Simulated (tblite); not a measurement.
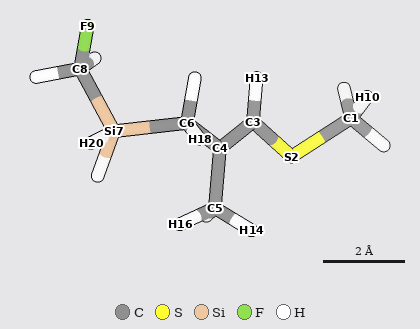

*The starting structure (stick view, seen at a tilt; atoms are numbered from 1 in the order of the input).*

Run report: C6H13FSSi, geometry relaxation

The run: geometry relaxation of C6H13FSSi. Method and program: GFN2-xTB geometry optimisation, gas phase (tblite 0.8.0).

It belongs to a series of runs on one base structure; here: H on Si replaced by CH2F.

**The input**
```
{"job": {"kind": "relax", "xc": "GFN2-xTB", "basis": "xTB"}, "charge": 0, "multiplicity": 1}
C     -4.113300     0.540800     0.596900
S     -2.661300    -0.473300     0.876900
C     -1.290800     0.265000    -0.001200
C     -0.279800    -0.478800    -0.409700
C     -0.306400    -1.945300    -0.076000
C      0.884400     0.044600    -1.148300
Si     2.502500    -0.186400    -0.296700
C      3.155200     1.397700     0.463400
F      3.332400     2.396500    -0.484600
H     -4.154700     1.006700    -0.402900
H     -4.192700     1.338100     1.372000
H     -5.035100    -0.088000     0.700400
H     -1.272100     1.342200    -0.235700
H     -1.083700    -2.501300    -0.633200
H     -0.489200    -2.053600     1.025700
H      0.681500    -2.413300    -0.269200
H      0.756000     1.158800    -1.291900
H      0.912300    -0.417500    -2.149200
H      2.525700    -1.229600     0.725300
H      3.484100    -0.598200    -1.332100
H      4.159900     1.166500     0.884900
H      2.474500     1.747800     1.282800
```

The first line tells a small driver script what to run in tblite; the rest is the geometry in Å.

Hardware: 1 CPU thread, shared host.

Command:
```bash
OMP_NUM_THREADS=1 python <driver script> task.json out
```

**The program's output**
```
step      E/eV     max force
  0    -792.53876    1.967
  1    -792.74484    0.722
  2    -792.79321    0.580
  3    -792.82465    0.448
  4    -792.86559    0.338
  5    -792.88241    0.247
  6    -792.89207    0.220
  7    -792.90093    0.194
  8    -792.90927    0.203
  9    -792.91656    0.174
 10    -792.92209    0.122
 11    -792.92647    0.169
 12    -792.93052    0.181
 13    -792.93456    0.150
 14    -792.93821    0.154
 15    -792.94146    0.127
 16    -792.94470    0.159
 17    -792.94799    0.144
 18    -792.95105    0.147
 19    -792.95376    0.130
 20    -792.95622    0.116
 21    -792.95864    0.126
 22    -792.96123    0.113
 23    -792.96416    0.117
 24    -792.96776    0.144
 25    -792.97238    0.171
 26    -792.97771    0.202
 27    -792.98277    0.219
 28    -792.98697    0.155
 29    -792.99038    0.115
 30    -792.99345    0.122
 31    -792.99631    0.127
 32    -792.99865    0.107
 33    -793.00046    0.085
 34    -793.00203    0.069
 35    -793.00327    0.084
 36    -793.00416    0.074
 37    -793.00490    0.073
 38    -793.00579    0.071
 39    -793.00707    0.079
 40    -793.00872    0.097
 41    -793.00976    0.070
 42    -793.01069    0.061
 43    -793.01149    0.064
 44    -793.01248    0.083
 45    -793.01364    0.094
 46    -793.01493    0.087
 47    -793.01618    0.080
 48    -793.01732    0.067
 49    -793.01846    0.077
 50    -793.01979    0.075
 51    -793.02135    0.087
 52    -793.02298    0.114
 53    -793.02407    0.107
 54    -793.02570    0.070
 55    -793.02704    0.070
 56    -793.02822    0.083
 57    -793.02962    0.127
 58    -793.03085    0.121
 59    -793.03202    0.078
 60    -793.03292    0.070
 61    -793.03380    0.073
 62    -793.03466    0.092
 63    -793.03539    0.086
 64    -793.03600    0.066
 65    -793.03659    0.050
 66    -793.03711    0.060
 67    -793.03777    0.068
 68    -793.03849    0.077
 69    -793.03929    0.073
 70    -793.04008    0.055
 71    -793.04074    0.065
 72    -793.04128    0.063
 73    -793.04187    0.060
 74    -793.04267    0.089
 75    -793.04365    0.102
 76    -793.04443    0.101
 77    -793.04498    0.094
 78    -793.04575    0.069
 79    -793.04623    0.055
 80    -793.04664    0.041
 81    -793.04692    0.039
 82    -793.04721    0.043
 83    -793.04758    0.044
 84    -793.04808    0.042
 85    -793.04856    0.046
 86    -793.04895    0.042
 87    -793.04930    0.037
 88    -793.04968    0.036
 89    -793.05010    0.050
 90    -793.05047    0.044
 91    -793.05073    0.041
 92    -793.05094    0.040
 93    -793.05116    0.028
 94    -793.05137    0.036
 95    -793.05156    0.025
 96    -793.05168    0.032
 97    -793.05179    0.028
 98    -793.05191    0.025
 99    -793.05215    0.031
100    -793.05237    0.039
101    -793.05267    0.048
102    -793.05297    0.049
103    -793.05338    0.051
104    -793.05394    0.055
105    -793.05471    0.056
106    -793.05544    0.105
107    -793.04386    0.509
108    -793.05625    0.052
109    -793.05665    0.050
110    -793.05392    0.369
111    -793.05803    0.045
112    -793.05870    0.045
113    -793.05797    0.272
114    -793.05996    0.046
115    -793.06044    0.047
116    -793.06154    0.135
117    -793.06227    0.066
118    -793.06312    0.044
119    -793.06385    0.048
120    -793.06463    0.049
121    -793.06510    0.046
122    -793.06556    0.042
123    -793.06578    0.032
124    -793.06603    0.041
125    -793.06631    0.036
126    -793.06653    0.037
127    -793.06674    0.025
128    -793.06691    0.026
129    -793.06707    0.037
130    -793.06733    0.039
131    -793.06762    0.046
132    -793.06789    0.040
133    -793.06818    0.041
134    -793.06849    0.046
135    -793.06895    0.040
136    -793.06963    0.051
137    -793.07020    0.047
138    -793.07077    0.038
139    -793.07121    0.045
140    -793.07161    0.040
141    -793.07200    0.060
142    -793.07248    0.050
143    -793.07296    0.035
144    -793.07328    0.030
145    -793.07349    0.030
146    -793.07387    0.034
147    -793.07416    0.040
148    -793.07448    0.042
149    -793.07483    0.038
150    -793.07517    0.032
151    -793.07544    0.030
152    -793.07571    0.034
153    -793.07600    0.039
154    -793.07631    0.040
155    -793.07663    0.037
156    -793.07696    0.037
157    -793.07736    0.042
158    -793.07790    0.043
159    -793.07854    0.049
160    -793.07925    0.053
161    -793.07991    0.066
162    -793.08067    0.066
163    -793.08156    0.066
164    -793.08275    0.066
165    -793.08399    0.071
166    -793.08522    0.062
167    -793.08638    0.069
168    -793.08749    0.066
169    -793.08827    0.103
170    -793.08957    0.077
171    -793.09140    0.069
172    -793.09353    0.115
173    -793.09514    0.124
174    -793.09694    0.122
175    -793.09897    0.085
176    -793.10199    0.111
177    -793.10280    0.122
178    -793.10455    0.090
179    -793.10553    0.066
180    -793.10620    0.051
181    -793.10662    0.050
182    -793.10699    0.044
183    -793.10738    0.043
184    -793.10774    0.046
185    -793.10824    0.056
186    -793.10888    0.078
187    -793.10987    0.098
188    -793.11109    0.094
189    -793.11247    0.081
190    -793.11367    0.077
191    -793.11510    0.079
192    -793.11635    0.082
193    -793.11753    0.070
194    -793.11857    0.061
195    -793.11949    0.075
196    -793.12051    0.081
197    -793.12148    0.083
198    -793.12159    0.105
199    -793.12201    0.099
200    -793.12234    0.076
201    -793.12306    0.040
202    -793.12332    0.024
203    -793.12358    0.031
204    -793.12386    0.024
205    -793.12403    0.029
206    -793.12413    0.026
207    -793.12422    0.016
208    -793.12427    0.014
209    -793.12430    0.014
210    -793.12434    0.012
211    -793.12438    0.012
212    -793.12444    0.020
213    -793.12452    0.023
214    -793.12458    0.018
215    -793.12464    0.017
216    -793.12469    0.013
217    -793.12473    0.013
218    -793.12476    0.012
219    -793.12479    0.009
220    -793.12481    0.010
```

**Trajectory as extended XYZ (Å, eV, eV/Å), 5 of the 221 frames kept, from step=0 to step=220**
```
22
Properties=species:S:1:pos:R:3:forces:R:3 step=0 energy=-792.53876
C    -4.1133    0.5408    0.5969   -1.3290   0.9520   0.0590
S    -2.6613   -0.4733    0.8769    0.4380  -0.2090  -0.0510
C    -1.2908    0.2650   -0.0012   -0.5980   1.1900  -0.2340
C    -0.2798   -0.4788   -0.4097   -0.2900  -1.1540   0.2650
C    -0.3064   -1.9453   -0.0760    0.6450  -0.6030   0.6010
C     0.8844    0.0446   -1.1483   -0.9080   1.4280  -1.0030
Si    2.5025   -0.1864   -0.2967    1.3860  -1.1950  -0.3300
C     3.1552    1.3977    0.4634    0.3720   0.3090   0.8700
F     3.3324    2.3965   -0.4846   -0.2130  -0.2200   0.5040
H    -4.1547    1.0067   -0.4029    0.2990  -0.3060   0.4410
H    -4.1927    1.3381    1.3720    0.1830  -0.4500  -0.5320
H    -5.0351   -0.0880    0.7004    0.9810   0.2640  -0.0540
H    -1.2721    1.3422   -0.2357   -0.5170  -0.5870   0.3910
H    -1.0837   -2.5013   -0.6332    0.3600   0.4120   0.3700
H    -0.4892   -2.0536    1.0257   -0.0520  -0.0510  -0.9790
H     0.6815   -2.4133   -0.2692   -0.6720   0.2250  -0.0850
H     0.7560    1.1588   -1.2919   -0.0500  -0.9560  -0.1330
H     0.9123   -0.4175   -2.1492   -0.0400   0.1620   0.3100
H     2.5257   -1.2296    0.7253   -0.0330   0.0560   0.1950
H     3.4841   -0.5982   -1.3321   -0.0860   0.0780   0.1530
H     4.1599    1.1665    0.8849   -0.5580   0.4750  -0.0830
H     2.4745    1.7478    1.2828    0.6830   0.1820  -0.6750
22
Properties=species:S:1:pos:R:3:forces:R:3 step=55 energy=-793.02704
C    -3.9572    0.7494    0.5505    0.0090  -0.0180   0.0140
S    -2.7832   -0.6115    0.8436    0.0090  -0.0030  -0.0360
C    -1.3594    0.0645    0.0521    0.0110   0.0030  -0.0180
C    -0.3162   -0.6506   -0.3622   -0.0090  -0.0100  -0.0200
C    -0.2564   -2.1388   -0.2006   -0.0270  -0.0020   0.0050
C     0.8301    0.0085   -1.0679   -0.0150   0.0010  -0.0030
Si    2.5370   -0.2053   -0.2261   -0.0490  -0.0330  -0.0270
C     3.0295    1.4982    0.5073    0.0230   0.0090  -0.0040
F     3.0729    2.4504   -0.4942   -0.0370   0.0110  -0.0330
H    -4.0250    0.9622   -0.5130    0.0360  -0.0460   0.0100
H    -3.6409    1.6337    1.0976    0.0060  -0.0120   0.0070
H    -4.9193    0.4078    0.9186    0.0030   0.0200   0.0180
H    -1.4082    1.1356   -0.0678    0.0130   0.0000   0.0110
H    -1.2256   -2.5768   -0.4323   -0.0510  -0.0050  -0.0010
H    -0.0226   -2.4137    0.8270    0.0200   0.0570   0.0290
H     0.4989   -2.5750   -0.8490    0.0030   0.0360  -0.0230
H     0.6215    1.0748   -1.1800    0.0050  -0.0160  -0.0370
H     0.8769   -0.4125   -2.0763    0.0510   0.0060   0.0230
H     2.5326   -1.1594    0.8853   -0.0190   0.0140   0.0130
H     3.5538   -0.5791   -1.2146   -0.0090   0.0030  -0.0050
H     4.0273    1.4840    0.9476    0.0230  -0.0010   0.0660
H     2.3229    1.8728    1.2521    0.0050  -0.0140   0.0110
22
Properties=species:S:1:pos:R:3:forces:R:3 step=110 energy=-793.05392
C    -3.7326    0.8803    0.6521   -0.0270  -0.0020  -0.0100
S    -2.6256   -0.5375    0.9106    0.0010  -0.0380  -0.0050
C    -1.2197    0.0216    0.0051    0.0210   0.0060   0.0090
C    -0.2745   -0.7645   -0.5027    0.0030  -0.0750  -0.0560
C    -0.3202   -2.2569   -0.4217    0.0010  -0.1790  -0.0080
C     0.9180   -0.1801   -1.1948   -0.0100   0.0080  -0.0420
Si    2.4674   -0.1473   -0.0710    0.0530  -0.0260  -0.0210
C     2.7021    1.6291    0.6289   -0.0110  -0.0200   0.0090
F     2.7169    2.5401   -0.4121   -0.0020   0.0080   0.0220
H    -4.0592    0.9102   -0.3848    0.0330  -0.0050   0.0240
H    -3.2132    1.7963    0.9177   -0.0130   0.0200   0.0130
H    -4.5880    0.7333    1.3050    0.0280   0.0070  -0.0180
H    -1.1622    1.0968   -0.0721   -0.0090   0.0090   0.0030
H    -1.2896   -2.5797   -0.0308    0.2070   0.0040  -0.0970
H     0.4682   -2.6343    0.2441   -0.2090   0.1060  -0.1960
H    -0.1599   -2.6950   -1.4187   -0.0610   0.1140   0.3460
H     0.6838    0.8282   -1.5397    0.0650   0.0260   0.0230
H     1.1454   -0.7760   -2.0818   -0.0390   0.0060   0.0430
H     2.3426   -1.0405    1.0867    0.0110   0.0420  -0.0170
H     3.6433   -0.5008   -0.8777   -0.0100   0.0480   0.0600
H     3.6527    1.7528    1.1569   -0.0670  -0.0230  -0.0340
H     1.8939    1.9432    1.2980    0.0380  -0.0360  -0.0480
22
Properties=species:S:1:pos:R:3:forces:R:3 step=165 energy=-793.08399
C    -3.5428    1.0462    0.7169   -0.0270   0.0230  -0.0050
S    -2.5211   -0.4444    0.9130   -0.0230  -0.0090   0.0000
C    -1.1199    0.0341   -0.0472   -0.0210   0.0020   0.0030
C    -0.2242   -0.8123   -0.5472    0.0110   0.0440  -0.0170
C    -0.3067   -2.2942   -0.3755   -0.0230   0.0130   0.0030
C     0.9735   -0.3255   -1.3024    0.0560   0.0070  -0.0390
Si    2.4942   -0.1421   -0.1587    0.0180  -0.0190   0.0150
C     2.3355    1.5660    0.6982    0.0240   0.0250  -0.0050
F     2.3428    2.5501   -0.2747   -0.0430   0.0460   0.0080
H    -3.7050    1.2380   -0.3419    0.0070  -0.0110   0.0700
H    -3.0588    1.8958    1.1952   -0.0130  -0.0480  -0.0340
H    -4.4902    0.8350    1.2066    0.0550   0.0320  -0.0300
H    -1.0435    1.1026   -0.1807    0.0260  -0.0200  -0.0210
H    -1.1901   -2.5680    0.1945   -0.0050  -0.0230  -0.0050
H     0.5793   -2.6556    0.1435   -0.0030  -0.0400   0.0300
H    -0.3407   -2.7820   -1.3504   -0.0260  -0.0010   0.0280
H     0.7702    0.6356   -1.7768   -0.0190   0.0020   0.0150
H     1.2029   -1.0388   -2.0933    0.0050  -0.0020  -0.0460
H     2.5110   -1.1710    0.8856    0.0310   0.0330   0.0090
H     3.7435   -0.1376   -0.9271   -0.0480  -0.0110   0.0020
H     3.1725    1.7932    1.3601    0.0220  -0.0190   0.0390
H     1.4071    1.6942    1.2600   -0.0030  -0.0250  -0.0200
22
Properties=species:S:1:pos:R:3:forces:R:3 step=220 energy=-793.12481
C    -3.1716    1.3414    0.7721   -0.0020   0.0050  -0.0050
S    -2.5753   -0.3603    0.5505    0.0040   0.0030   0.0020
C    -1.1293   -0.0202   -0.4010    0.0020   0.0030   0.0060
C    -0.1717   -0.9025   -0.6709    0.0000  -0.0010  -0.0050
C    -0.2082   -2.3183   -0.1924   -0.0030  -0.0030   0.0030
C     1.0381   -0.4986   -1.4599    0.0030   0.0010  -0.0060
Si    2.4856    0.0041   -0.3173    0.0000   0.0010  -0.0020
C     1.8049    1.3070    0.9170    0.0010  -0.0080   0.0030
F     1.2806    2.3879    0.2317   -0.0010   0.0030  -0.0010
H    -3.4211    1.7695   -0.1950   -0.0040  -0.0030  -0.0030
H    -2.4067    1.9331    1.2668    0.0010   0.0000   0.0040
H    -4.0596    1.2860    1.3938    0.0050  -0.0040  -0.0050
H    -1.0831    0.9966   -0.7579   -0.0020   0.0000   0.0030
H    -1.0167   -2.4614    0.5205   -0.0020   0.0040   0.0000
H     0.7385   -2.5822    0.2770    0.0050  -0.0060   0.0050
H    -0.3655   -2.9961   -1.0316   -0.0050  -0.0020  -0.0050
H     0.7956    0.3478   -2.1045    0.0020   0.0010   0.0040
H     1.3457   -1.3218   -2.1053   -0.0010   0.0020   0.0020
H     2.9786   -1.1142    0.4934   -0.0010  -0.0010   0.0020
H     3.5688    0.6023   -1.1000   -0.0040   0.0050  -0.0010
H     2.5717    1.7090    1.5827    0.0030   0.0010  -0.0090
H     0.9902    0.9102    1.5279   -0.0030  -0.0020   0.0080
```

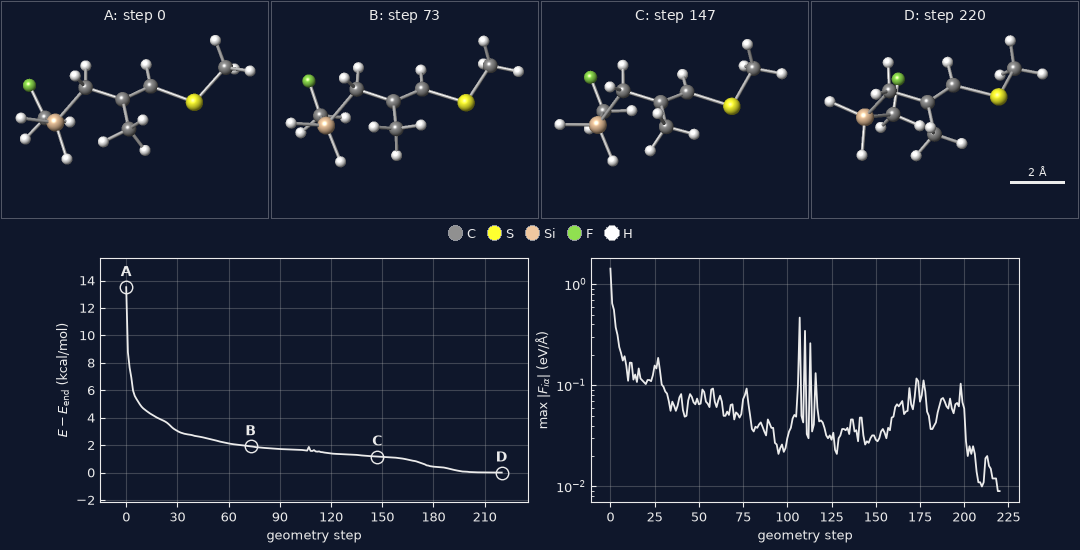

*Frames of the relaxation (ball-and-stick view, seen at a tilt) above the curves, on which the letters mark them (steps are counted from 0).*

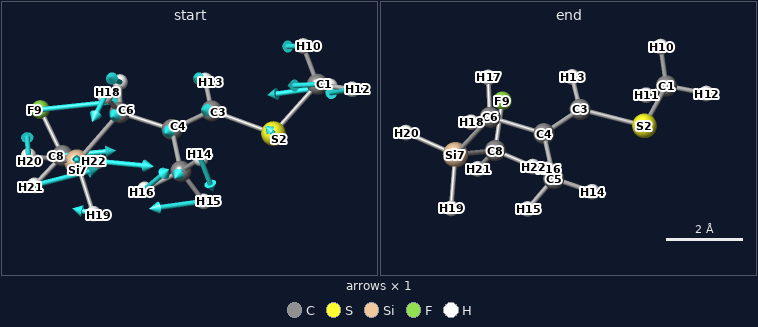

*Before (left) and after (right) the relaxation, at one scale (ball-and-stick view, seen at a tilt). The teal arrows give the displacements, at true length.*

After 220 geometry steps the energy has fallen by 13.5 kcal/mol. Largest force component: 1.4 eV/Å at the start, 0.009 eV/Å at the end. The largest move after the best rigid fit is that of F9, 2.22 Å. By element the largest moves are F 2.22 Å, H 1.84 Å, C 1.44 Å, S 0.31 Å, Si 0.26 Å. Among the contacts that change: C6–Si7 1.843 → 1.911 Å, Si7–C8 1.874 → 1.919 Å, C6–H17 1.131 → 1.091 Å, C1–H12 1.121 → 1.085 Å. Among the angles that change: C1–S2–C3 108.1° → 98.9°, S2–C3–H13 121.4° → 113.3°, Si7–C8–H21 107.0° → 113.1°. (Atoms are counted from 1 in the order of the input.)

**Key numbers**

- outcome: converged
- total energy: −793.1248 eV
- wall time: 7.6 s
- peak memory: 0.18 GiB

Hardware used: one thread of Intel Xeon at 2.5 GHz. The machine was shared with other jobs.
